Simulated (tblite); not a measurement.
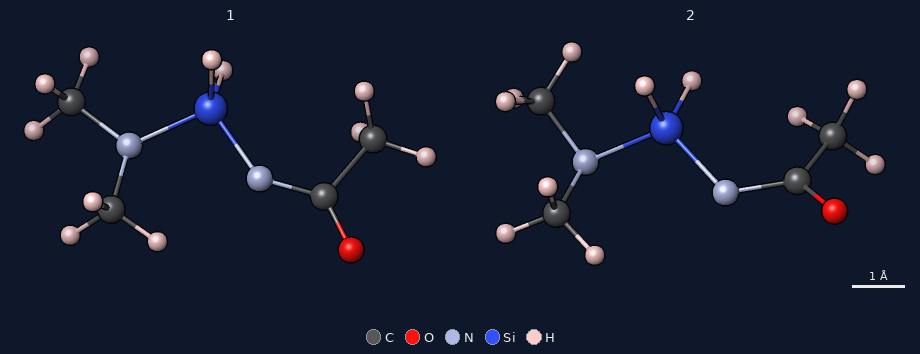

Two geometries of C₄H₁₁N₂OSi (multiplicity 2), drawn at one scale. One is the start of a relaxation, the other its converged end. Style: ball-and-stick. Shown at a tilt.

Method: GFN2-xTB geometry optimisation, gas phase (tblite 0.8.0). 

### Which geometry has the lower energy?

Structure 1 is the relaxed one. The O atom moves most after the best rigid fit: 1.11 Å. By element the largest moves are O 1.11 Å, H 0.88 Å, N 0.46 Å, C 0.43 Å, Si 0.40 Å. Some distances before and after: C–N 1.407 → 1.294 Å, C–C 1.461 → 1.565 Å, N–Si 1.818 → 1.743 Å, C–O 1.276 → 1.213 Å. Among the angles between lasting bonds that change: C–N–Si 121.7° → 139.0°, Si–N–C 103.9° → 119.6°, O–C–N 118.0° → 130.0°. Groups turn about C–C by about 60°, C–N by about 30°. The energy falls by 140.5 kJ/mol in 125 geometry steps. The run took 1.1 s on 1 thread of Arm Neoverse V1, on a shared host.
